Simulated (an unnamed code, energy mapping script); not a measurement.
# CrSe2 in the CdI2 structure: exchange couplings from total energies (isotropic strain to volume × 0.94), part 2 of 2

Aim: the exchange couplings of CrSe2 in the CdI2 structure from the energies of a few collinear orders, and the ordering temperature that they give.

PBEsol with U = 2.45 eV on Cr d, ortho-atomic projectors; plane waves, U on orthogonalised atomic orbitals unless named otherwise, collinear spin, no spin–orbit coupling.

So far. Step 4 (Run 2 (compensated +−; cell A, 6 atoms)): The run ends antiferromagnetic, 75.25 meV a magnetic atom above the parallel order of its cell (energies taken at zero occupation width, not the printed F). Step 5 (Order 3: parallel, cell B of 6 atoms): The run ends ferromagnetic. For each magnetic atom its energy differs from the parallel run of the first cell by 1.18 meV, an error that one common reference would have brought in.

### Step 6. Order 4: compensated +−, cell B of 6 atoms

This order reverses 0 of the 6 neighbours at 3.52 Å, 2 of the 2 neighbours at 5.31 Å and 0 of the 6 neighbours at 6.10 Å, counted for an average magnetic atom.

input.yaml

```yaml
crystal:
  lattice:
    - [3.5225896545, 0.0, 0.0]
    - [-1.7612948272, 3.0506521284, 0.0]
    - [0.0, 0.0, 10.6156837585]
  atoms:
    - { symbol: Cr, position: [0.0, 0.0, 0.0], spin: 3.0 }
    - { symbol: Cr, position: [0.0, 0.0, 0.5], spin: -3.0 }
    - { symbol: Se, position: [0.333333333, 0.666666667, 0.132655098] }
    - { symbol: Se, position: [0.333333333, 0.666666667, 0.632655098] }
    - { symbol: Se, position: [0.666666667, 0.333333333, 0.367344902] }
    - { symbol: Se, position: [0.666666667, 0.333333333, 0.867344902] }
magnetization:
  spin_polarized: true
kpoints:
  mp_grid: { grid: [12, 12, 4] }
hamiltonian:
  xc: pbesol
  hubbard:
    sites:
      - { species: Cr, l: d, u_eff: 2.45 }
      - { site: 0, l: d, u_eff: 2.45, starting_ns: [{ spin: up, occupation_matrix: cr1_major }, { spin: down, occupation_matrix: cr1_minor }] }
      - { site: 1, l: d, u_eff: 2.45, starting_ns: [{ spin: up, occupation_matrix: cr1_minor }, { spin: down, occupation_matrix: cr1_major }] }
    projectors: ortho-atomic
    occupation_matrices:
      cr1_major:
        matrix:
          - [0.954, 0.0, 0.0, 0.0, 0.0]
          - [0.0, 0.694, 0.0, 0.0, -0.167]
          - [0.0, 0.0, 0.694, -0.167, 0.0]
          - [0.0, 0.0, -0.167, 0.84, 0.0]
          - [0.0, -0.167, 0.0, 0.0, 0.84]
      cr1_minor:
        matrix:
          - [0.084, 0.0, 0.0, 0.0, 0.0]
          - [0.0, 0.238, 0.0, 0.0, 0.106]
          - [0.0, 0.0, 0.238, 0.106, 0.0]
          - [0.0, 0.0, 0.106, 0.163, 0.0]
          - [0.0, 0.106, 0.0, 0.0, 0.163]
scf:
  occupations: { method: fermi_dirac, width: 0.03 }
output:
  eigenvalues: true
```

The run is started by

```sh
dft run input.yaml --threads 4 --pin off --max-ram 8192MiB --backend cpu --events-out ev --progress --plain --runs-dir out
```

Numbers of over 12 decimals in the logs are rounded to 6 here.

Log:

```text
[...]
Crystal: 6 atoms, lattice volume = 114.078 Å³
Basis set: ecut = 420 eV, 2225 PW (Γ)
Bands: 59, of which v1, the nominal top of the filled ones, is band 46 counted from 1 (45 counted from 0)
Symmetry: 12 space group operations
[...]
k-points: 69 of 576
[...]
Starting moments: Σ|m| = 6 μB on 2 of 6 sites
[...]
k-point 1 ↑: bands = [... 42 lower, 11.1575, 11.1575, 11.5931, 11.5931, 12.0908, 13.4413, 13.4413, 13.7761, ... 9 higher]
  k-point 2 ↑: bands = [... 42 lower, 11.2436, 11.2436, 11.3678, 11.4905, 11.4905, 13.4647, 13.4647, 13.7977, ... 9 higher]
  k-point 68 ↓: bands = [... 42 lower, 8.8793, 8.8793, 9.1639, 10.3404, 10.3404, 12.8223, 12.8223, 14.0353, ... 9 higher]
Occupation matrices written to <dir>
[key lines of the parts left out:]
SCF converged after 14 iterations
Magnetization: 0.0000 μB (46.0000 up, 46.0000 down)
Free energy (F): -28394.212162 eV
Fermi energy:    10.840418 eV
```

Wall time 9.9 s (4 threads of Arm Neoverse V1, shared host); peak memory 0.97 GiB; 39 s of CPU time.

The run ends antiferromagnetic, 0.52 meV a magnetic atom above the parallel order of its cell (energies taken at zero occupation width, not the printed F).

### Step 7. Order 5: parallel, cell C of 6 atoms

A new cell needs its own zero of energy.

This run holds the same structure in another cell (b 3.523 → 6.101 Å, c 10.616 → 6.370 Å, α 90.0 → 118.6°, β 90.0 → 106.1°, γ 120.0 → 90.0°).

input.yaml

```yaml
crystal:
  lattice:
    - [-3.5225896545, 0.0, 0.0]
    - [0.0, 6.1013042567, 0.0]
    - [1.7612948272, -3.0506521284, -5.3078418792]
  atoms:
    - { symbol: Cr, position: [0.0, 0.0, 0.0], spin: 3.0 }
    - { symbol: Cr, position: [0.5, 0.5, 0.0], spin: 3.0 }
    - { symbol: Se, position: [0.867344903, 0.200678236, 0.734689805] }
    - { symbol: Se, position: [0.367344903, 0.700678236, 0.734689805] }
    - { symbol: Se, position: [0.132655097, 0.799321764, 0.265310195] }
    - { symbol: Se, position: [0.632655097, 0.299321764, 0.265310195] }
magnetization:
  spin_polarized: true
kpoints:
  mp_grid: { grid: [11, 7, 11] }
hamiltonian:
  xc: pbesol
  hubbard:
    sites:
      - { species: Cr, l: d, u_eff: 2.45 }
      - { site: 0, l: d, u_eff: 2.45, starting_ns: [{ spin: up, occupation_matrix: cr1_major }, { spin: down, occupation_matrix: cr1_minor }] }
      - { site: 1, l: d, u_eff: 2.45, starting_ns: [{ spin: up, occupation_matrix: cr1_major }, { spin: down, occupation_matrix: cr1_minor }] }
    projectors: ortho-atomic
    occupation_matrices:
      cr1_major:
        matrix:
          - [0.954, 0.0, 0.0, 0.0, 0.0]
          - [0.0, 0.694, 0.0, 0.0, -0.167]
          - [0.0, 0.0, 0.694, -0.167, 0.0]
          - [0.0, 0.0, -0.167, 0.84, 0.0]
          - [0.0, -0.167, 0.0, 0.0, 0.84]
      cr1_minor:
        matrix:
          - [0.084, 0.0, 0.0, 0.0, 0.0]
          - [0.0, 0.238, 0.0, 0.0, 0.106]
          - [0.0, 0.0, 0.238, 0.106, 0.0]
          - [0.0, 0.0, 0.106, 0.163, 0.0]
          - [0.0, 0.106, 0.0, 0.0, 0.163]
scf:
  occupations: { method: fermi_dirac, width: 0.03 }
output:
  eigenvalues: true
```

Log:

```text
[...]
Crystal: 6 atoms, lattice volume = 114.078 Å³
Basis set: ecut = 420 eV, 2219 PW (Γ)
Bands: 59, of which v1, the nominal top of the filled ones, is band 46 counted from 1 (45 counted from 0)
Symmetry: 8 space group operations
[...]
k-points: 234 of 847
[...]
Starting moments: Σ|m| = 6 μB on 2 of 6 sites
[...]
k-point 1 ↑: bands = [... 42 lower, 9.3849, 9.4173, 9.7368, 9.9393, 10.4239, 11.7117, 11.7121, 12.4337, ... 9 higher]
  k-point 2 ↑: bands = [... 42 lower, 9.3582, 9.3834, 9.6923, 9.7606, 10.2464, 11.5869, 11.5871, 11.9471, ... 9 higher]
  k-point 233 ↓: bands = [... 42 lower, 9.9136, 10.4382, 12.9308, 12.9894, 14.0707, 14.1990, 14.3823, 14.4253, ... 9 higher]
Occupation matrices written to <dir>
[key lines of the parts left out:]
SCF converged after 14 iterations
Magnetization: 4.9494 μB (48.4747 up, 43.5253 down)
Free energy (F): -28394.214194 eV
Fermi energy:    10.796081 eV
```

Elapsed: 59 s, on 4 threads; peak memory 2.4 GiB; 3.9 min of CPU time.

The run ends ferromagnetic. For each magnetic atom its energy differs from the parallel run of the first cell by 1.02 meV, an error that one common reference would have brought in.

### Step 8. Run 6 (compensated +−; cell C, 6 atoms)

This order reverses 4 of the 6 neighbours at 3.52 Å, 2 of the 2 neighbours at 5.31 Å and 4 of the 6 neighbours at 6.10 Å, counted for an average magnetic atom.

Edit input.yaml of step 7 so:

```diff
@@ -7,3 +7,3 @@
     - { symbol: Cr, position: [0.0, 0.0, 0.0], spin: 3.0 }
-    - { symbol: Cr, position: [0.5, 0.5, 0.0], spin: 3.0 }
+    - { symbol: Cr, position: [0.5, 0.5, 0.0], spin: -3.0 }
     - { symbol: Se, position: [0.867344903, 0.200678236, 0.734689805] }
@@ -22,3 +22,3 @@
       - { site: 0, l: d, u_eff: 2.45, starting_ns: [{ spin: up, occupation_matrix: cr1_major }, { spin: down, occupation_matrix: cr1_minor }] }
-      - { site: 1, l: d, u_eff: 2.45, starting_ns: [{ spin: up, occupation_matrix: cr1_major }, { spin: down, occupation_matrix: cr1_minor }] }
+      - { site: 1, l: d, u_eff: 2.45, starting_ns: [{ spin: up, occupation_matrix: cr1_minor }, { spin: down, occupation_matrix: cr1_major }] }
     projectors: ortho-atomic
```

Log:

```text
[...]
Crystal: 6 atoms, lattice volume = 114.078 Å³
Basis set: ecut = 420 eV, 2219 PW (Γ)
Bands: 59, of which v1, the nominal top of the filled ones, is band 46 counted from 1 (45 counted from 0)
Symmetry: 4 space group operations
[...]
k-points: 234 of 847
[...]
Starting moments: Σ|m| = 6 μB on 2 of 6 sites
[...]
k-point 1 ↑: bands = [... 42 lower, 9.9405, 10.3774, 11.5915, 11.5929, 12.2648, 12.7503, 13.0830, 13.4534, ... 9 higher]
  k-point 2 ↑: bands = [... 42 lower, 9.9164, 10.1805, 11.4696, 11.4699, 11.7066, 12.8947, 13.1416, 13.4391, ... 9 higher]
  k-point 233 ↓: bands = [... 42 lower, 9.4700, 9.5568, 9.8756, 10.3659, 10.5733, 12.6685, 13.0800, 13.8799, ... 9 higher]
Occupation matrices written to <dir>
[key lines of the parts left out:]
SCF converged after 15 iterations
Magnetization: 0.0000 μB (46.0000 up, 46.0000 down)
Free energy (F): -28394.039909 eV
Fermi energy:    10.841122 eV
```

The job ended after 65 s (4 threads; peak memory 2.4 GiB).

The run ends antiferromagnetic, 87.56 meV a magnetic atom above the parallel order of its cell (energies taken at zero occupation width, not the printed F).

### Step 9. Order 7: parallel, cell D of 9 atoms

The parallel order again, as the reference for this cell.

input.yaml

```yaml
crystal:
  lattice:
    - [0.0, 0.0, -5.3078418792]
    - [0.0, 6.1013042567, 0.0]
    - [5.2838844817, -3.0506521284, 0.0]
  atoms:
    - { symbol: Cr, position: [0.0, 0.0, 0.0], spin: 3.0 }
    - { symbol: Cr, position: [0.0, 0.333333333, 0.666666667], spin: 3.0 }
    - { symbol: Cr, position: [0.0, 0.666666667, 0.333333333], spin: 3.0 }
    - { symbol: Se, position: [0.734689805, 0.333333333, 0.0] }
    - { symbol: Se, position: [0.734689805, 0.666666667, 0.666666666] }
    - { symbol: Se, position: [0.734689805, 0.0, 0.333333333] }
    - { symbol: Se, position: [0.265310195, 0.333333333, 0.333333334] }
    - { symbol: Se, position: [0.265310195, 0.666666667, 0.0] }
    - { symbol: Se, position: [0.265310195, 0.0, 0.666666667] }
magnetization:
  spin_polarized: true
kpoints:
  mp_grid: { grid: [7, 7, 7] }
hamiltonian:
  xc: pbesol
  hubbard:
    sites:
      - { species: Cr, l: d, u_eff: 2.45 }
      - { site: 0, l: d, u_eff: 2.45, starting_ns: [{ spin: up, occupation_matrix: cr1_major }, { spin: down, occupation_matrix: cr1_minor }] }
      - { site: 1, l: d, u_eff: 2.45, starting_ns: [{ spin: up, occupation_matrix: cr1_major }, { spin: down, occupation_matrix: cr1_minor }] }
      - { site: 2, l: d, u_eff: 2.45, starting_ns: [{ spin: up, occupation_matrix: cr1_major }, { spin: down, occupation_matrix: cr1_minor }] }
    projectors: ortho-atomic
    occupation_matrices:
      cr1_major:
        matrix:
          - [0.954, 0.0, 0.0, 0.0, 0.0]
          - [0.0, 0.694, 0.0, 0.0, -0.167]
          - [0.0, 0.0, 0.694, -0.167, 0.0]
          - [0.0, 0.0, -0.167, 0.84, 0.0]
          - [0.0, -0.167, 0.0, 0.0, 0.84]
      cr1_minor:
        matrix:
          - [0.084, 0.0, 0.0, 0.0, 0.0]
          - [0.0, 0.238, 0.0, 0.0, 0.106]
          - [0.0, 0.0, 0.238, 0.106, 0.0]
          - [0.0, 0.0, 0.106, 0.163, 0.0]
          - [0.0, 0.106, 0.0, 0.0, 0.163]
scf:
  occupations: { method: fermi_dirac, width: 0.03 }
output:
  eigenvalues: true
```

Log:

```text
[...]
Crystal: 9 atoms, lattice volume = 171.117 Å³
Basis set: ecut = 420 eV, 3359 PW (Γ)
Bands: 89, of which v1, the nominal top of the filled ones, is band 69 counted from 1 (68 counted from 0)
Symmetry: 36 space group operations
[...]
k-points: 44 of 343
[...]
Starting moments: Σ|m| = 9 μB on 3 of 9 sites
[...]
k-point 1 ↑: bands = [... 65 lower, 9.2541, 9.2892, 9.3860, 10.0160, 10.0858, 10.7315, 10.8988, 11.2978, ... 16 higher]
  k-point 2 ↑: bands = [... 65 lower, 9.2350, 9.4102, 9.5098, 9.5890, 9.6825, 10.5627, 10.5707, 10.7828, ... 16 higher]
  k-point 43 ↓: bands = [... 65 lower, 9.9509, 13.1014, 13.1014, 13.1354, 14.1609, 14.2552, 14.2552, 14.3348, ... 16 higher]
Occupation matrices written to <dir>
[key lines of the parts left out:]
SCF converged after 15 iterations
Magnetization: 7.4908 μB (72.7454 up, 65.2546 down)
Free energy (F): -42591.325807 eV
Fermi energy:    10.790360 eV
```

Wall time 37 s (4 threads); peak memory 1.4 GiB.

The run ends ferromagnetic. For each magnetic atom its energy differs from the parallel run of the first cell by -0.78 meV, an error that one common reference would have brought in.

### Step 10. Run 8 (uncompensated ++−; cell D, 9 atoms)

This order reverses 4 of the 6 neighbours at 3.52 Å, 0 of the 2 neighbours at 5.31 Å and 0 of the 6 neighbours at 6.10 Å, counted for an average magnetic atom.

Edit input.yaml of step 9 so:

```diff
@@ -8,3 +8,3 @@
     - { symbol: Cr, position: [0.0, 0.333333333, 0.666666667], spin: 3.0 }
-    - { symbol: Cr, position: [0.0, 0.666666667, 0.333333333], spin: 3.0 }
+    - { symbol: Cr, position: [0.0, 0.666666667, 0.333333333], spin: -3.0 }
     - { symbol: Se, position: [0.734689805, 0.333333333, 0.0] }
@@ -26,3 +26,3 @@
       - { site: 1, l: d, u_eff: 2.45, starting_ns: [{ spin: up, occupation_matrix: cr1_major }, { spin: down, occupation_matrix: cr1_minor }] }
-      - { site: 2, l: d, u_eff: 2.45, starting_ns: [{ spin: up, occupation_matrix: cr1_major }, { spin: down, occupation_matrix: cr1_minor }] }
+      - { site: 2, l: d, u_eff: 2.45, starting_ns: [{ spin: up, occupation_matrix: cr1_minor }, { spin: down, occupation_matrix: cr1_major }] }
     projectors: ortho-atomic
```

Log:

```text
[...]
Crystal: 9 atoms, lattice volume = 171.117 Å³
Basis set: ecut = 420 eV, 3359 PW (Γ)
Bands: 89, of which v1, the nominal top of the filled ones, is band 69 counted from 1 (68 counted from 0)
Symmetry: 12 space group operations
[...]
k-points: 44 of 343
[...]
Starting moments: Σ|m| = 9 μB on 3 of 9 sites
[...]
k-point 1 ↑: bands = [... 65 lower, 9.5086, 9.6289, 10.4449, 10.5743, 11.1796, 11.4620, 12.2206, 12.2478, ... 16 higher]
  k-point 2 ↑: bands = [... 65 lower, 9.5030, 9.6065, 10.1526, 10.5156, 10.5231, 11.0324, 11.9688, 12.3262, ... 16 higher]
  k-point 43 ↓: bands = [... 65 lower, 9.9344, 10.2571, 10.3159, 10.8577, 12.6879, 12.9688, 13.4822, 13.8261, ... 16 higher]
Occupation matrices written to <dir>
[key lines of the parts left out:]
SCF converged after 15 iterations
Magnetization: 2.5432 μB (70.2716 up, 67.7284 down)
Free energy (F): -42591.076511 eV
Fermi energy:    10.848623 eV
```

It took 32 s on 4 threads; peak memory 1.4 GiB.

The run ends ferrimagnetic, 84.15 meV a magnetic atom above the parallel order of its cell (energies taken at zero occupation width, not the printed F).

### Step 11. From energies to couplings

Each energy difference is a sum of couplings weighted by the pairs that the order reverses. A few near shells are fitted to the differences by least squares. Energies are those extrapolated to zero occupation width, not the free energies F.

Energies from the parallel order of the same cell:

```tsv
order	atoms	energy (meV a magnetic atom)	moments (μB)	moments kept as typed	opposed neighbours at 3.52, 5.31, 6.10 Å
parallel in cell A	6	0.00	2.79	yes	0, 0, 0
compensated +− in cell A	6	75.25	2.75	yes	4, 0, 4
parallel in cell B	6	0.00	2.79	yes	0, 0, 0
compensated +− in cell B	6	0.52	2.86	yes	0, 2, 0
parallel in cell C	6	0.00	2.78	yes	0, 0, 0
compensated +− in cell C	6	87.56	2.74	yes	4, 2, 4
parallel in cell D	9	0.00	2.79	yes	0, 0, 0
uncompensated ++− in cell D	9	84.15	2.70 to 2.75	yes	4, 0, 0
```

Fitted to E = −Σ J e·e over ordered pairs of unit vectors (J > 0 favours parallel moments):

```tsv
pair	distance (Å)	neighbours	J (meV)
Cr–Cr	3.52	6	10.5
Cr–Cr	5.31	2	1.11
Cr–Cr	6.10	6	-0.621
```

These orders cannot tell some unfitted shells from fitted ones: the value at 3.52 Å holds J(3.52) + J(7.05) + 2 J(8.82), the value at 5.31 Å holds J(5.31) + 6 J(8.82) and the value at 6.10 Å holds J(6.10) − J(7.05) − 2 J(8.82); other unfitted shells add to the values wholly or in part.

Adding the shell at 6.37 Å gives 11, 2.3, -1.1 and -0.37 meV and a mean-field temperature of 473 K, an exact solve that tests nothing.

In mean field these couplings order at 477 K, at q = 0 (the pattern repeats with the chemical cell).

### Step 12. Monte Carlo

Mean field ignores fluctuations and overstates the ordering temperature, so the model is also sampled. The heat capacity peaks where order sets in.

Classical unit spins with these couplings on 12×12×8 copies of a cell that holds the lowest order (1152 spins), heat-bath sweeps, cooled from random directions, 897 sweeps to settle and 2691 measured at each temperature, averaged over 4 runs.

```tsv
T (K)	order along the lowest pattern	net moment	heat capacity (k_B a spin)
57.2	0.92	0.92	1.06
97.8	0.87	0.87	1.07
159	0.77	0.77	1.20
199	0.68	0.68	1.30
240	0.58	0.58	1.58
281	0.39	0.39	1.97
301	0.25	0.25	1.92
342	0.12	0.12	1.16
382	0.09	0.09	0.80
423	0.07	0.07	0.63
484	0.06	0.06	0.46
524	0.05	0.05	0.38
```

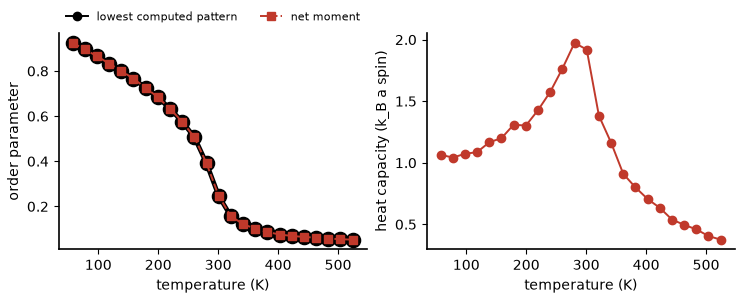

Order parameter and heat capacity against temperature.

The smoothed heat capacity peaks at 282 K.

### Step 13. Comparison

The first set of orders, under PBEsol+U (2.45 eV), isotropic strain to volume × 1, took 23 min of CPU time summed over its finished orders (seed run apart), these 19 min.

```tsv
quantity	this set	first set
J at 3.52 Å (3.60 Å in the first set), meV	10.5	10.4
J at 5.31 Å (5.42 Å in the first set), meV	1.11	-1.30
J at 6.10 Å (6.23 Å in the first set), meV	-0.621	-0.153
ordering temperature, mean field, K	477	498
heat-capacity peak, Monte Carlo, K	282	307
```

The leading coupling stays at 10.5 meV, as the two sets treat the shell nearly alike.

### Step 14. Outcome

| Item | Value |
| --- | --- |
| lowest order tried | parallel |
| largest fitted value (a combination of shells), Cr–Cr at 3.52 Å | 10.5 meV |
| ordering temperature, mean field | 477 K |
| heat-capacity peak, Monte Carlo | 282 K |

What this shows: Of the orders tried, CrSe2 in the CdI2 structure (isotropic strain to volume × 0.94) prefers parallel moments under PBEsol+U (2.45 eV), and the heat capacity of the fitted model peaks near 282 K (Monte Carlo, classical spins). The margin is only 0.52 meV a magnetic atom, within reach of the numerical errors of such runs. The largest fitted value is 11 meV, at 3.52 Å. It is a combination of shells that these orders cannot split, so neither its size nor its sign can be laid on that pair alone. The orders also reverse pairs at 6.37 and 7.05 Å, which are not fitted, so the fitted values hold their part too. With 4 differences for 3 couplings the fit misses by 3.9 meV at most, a small part of the spread. In the fitted orders moments change by up to 3.3 % against the parallel run of the same cell, so their size stays put. Every order is gapless on its mesh at this level. In a metal exchange reaches farther, and a short model of fixed moments is less apt; where the compound is in fact an insulator, these couplings come from a wrongly metallic state. Monte Carlo puts the peak at 0.59 of the mean-field temperature, since mean field leaves out fluctuations. In tests on simple cubic and body-centred models such peaks lay 5 to 6 % under the bulk value. The cell was built from a prototype and relaxed before the change was imposed without further relaxation; a distortion that needs a larger cell, or another structure that the compound may prefer, is not captured.

[Logs and program files are shortened in this print: banners, set-up blocks, solver, clock and traceback lines can be left out without a mark of their own.]

[Logs are printed without paths, hosts, clocks, repeated set-up lines and the standing remarks that a program may print on its own settings, such as how far it seeks lower states.]

[Hosts, paths, dates, database ids (printed as entryN), source tags and the programs' standing remarks are cut or masked in the printed files.]

[Where a cell is said to come from a database of computed structures, the database is the Materials Project.]
